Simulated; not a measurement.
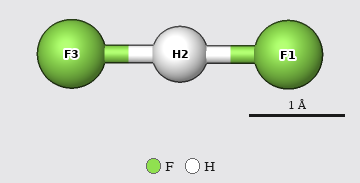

Fig. 1: The structure (ball-and-stick view, seen on its broad side; atoms are numbered from 1 in the order of the input). Bond lengths as drawn: F–H 1.14 Å.

## What a change does: single-point calculation on HF$_{2}$

System: HF$_{2}$, charge −1.
Method of the first run: RKS PBE0-D4/def2-TZVPPD.

The geometry comes from this level: PBE0-D4/def2-TZVPD. Text and figures count atoms from 1; the logs count them from 0 in places.

## Input, the first run
```yaml
crystal:
  periodic: [false, false, false]
  atoms:
    - {symbol: F, position_ang: [-0.973218, 0.344395, -0.490950]}
    - {symbol: H, position_ang: [-0.000007, 0.000008, -0.000001]}
    - {symbol: F, position_ang: [0.973235, -0.344404, 0.490961]}
basis:
  gaussian: {orbitals: "def2-TZVPPD.json"}
total_charge: -1
hamiltonian: {xc: pbe0, dispersion: d4}
output: {orbitals: {seedname: orbitals}}
```

Hardware: 2 CPU threads, shared host.

## Output (the first run)
```
Functional definition: PBE0
  parameter a = 0.25
  parameter kappa = 0.804
  parameter beta = 0.06672455060314922
  exchange = (1 - a)*pbe_x(kappa = kappa, mu = beta*pi^2/3) + a*exact_x
  correlation = pbe_c(beta = beta)
453 factors; their error is unknown
mean field evaluation 1: about -5448.3277 eV, gradient 2.9e1 eV
mean field evaluation 2: about -5447.4240 eV, gradient 4.1e1 eV
mean field evaluation 4: about -5449.4953 eV, gradient 3.0e-1 eV
mean field evaluation 8: about -5449.5120 eV, gradient 1.5e-3 eV
mean field -5449.51204647 eV, -200.2658738958 hartree, gradient 1.3e-5 eV, S^2 0.000000; 0 other end points of the search recorded, 0 dependent functions left out
reference -5449.51207570 eV, -200.2658749699 hartree; 10, 10 occupied and 87, 87 virtual orbitals, 453 factors
Total energy: -5449.52271140 eV, -200.2662658249 hartree
```

The second run used a changed input.

## The two runs side by side

```csv
quantity,the first run,the second run
outcome,converged,converged
total energy (hartree),−200.266266,−200.274854
HOMO (eV),−2.94,−2.94
LUMO (eV),5.87,5.33
basis functions,97,165
```

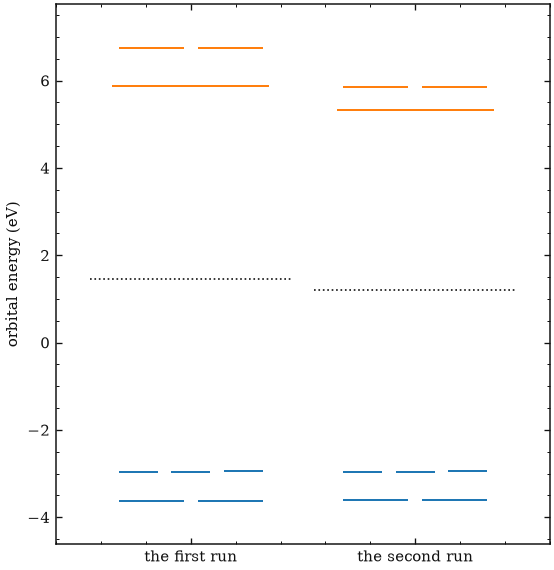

Fig. 2: The five highest filled and three lowest empty orbital energies of the two runs; the dotted lines part filled from empty levels. The HOMO–LUMO gap is 8.82 eV in the first run and 8.27 eV in the second run.

What was changed in the input?

The change (lines with − go, lines with + come):
```diff
-  gaussian: {orbitals: "def2-TZVPPD.json"}
+  gaussian: {orbitals: "def2-QZVPPD.json"}
```

The total energy of the second run is 5.4 kcal/mol lower, which measures the change of settings and not a stability. The LUMO goes from 5.87 to 5.33 eV. The basis functions go from 97 to 165.

## Output (the second run)
```
Functional definition: PBE0
  parameter a = 0.25
  parameter kappa = 0.804
  parameter beta = 0.06672455060314922
  exchange = (1 - a)*pbe_x(kappa = kappa, mu = beta*pi^2/3) + a*exact_x
  correlation = pbe_c(beta = beta)
488 factors; their error is unknown
mean field evaluation 1: about -5448.6223 eV, gradient 2.9e1 eV
mean field evaluation 2: about -5447.7345 eV, gradient 4.1e1 eV
mean field evaluation 4: about -5449.7387 eV, gradient 2.8e-1 eV
mean field evaluation 8: about -5449.7457 eV, gradient 1.5e-3 eV
mean field -5449.74573036 eV, -200.2744616203 hartree, gradient 2.4e-6 eV, S^2 0.000000; 0 other end points of the search recorded, 0 dependent functions left out
reference -5449.74576488 eV, -200.2744628891 hartree; 10, 10 occupied and 155, 155 virtual orbitals, 488 factors
Total energy: -5449.75640059 eV, -200.2748537441 hartree
```

Wall time of the runs with 3 atoms in the input: PBE0-D4/def2-TZVPPD single point, 0.4 s; PBE0-D4/def2-QZVPPD single point, 0.95 s. They ran on 2 threads (processor not recorded). This isn't a like-for-like benchmark. The program was a development build.
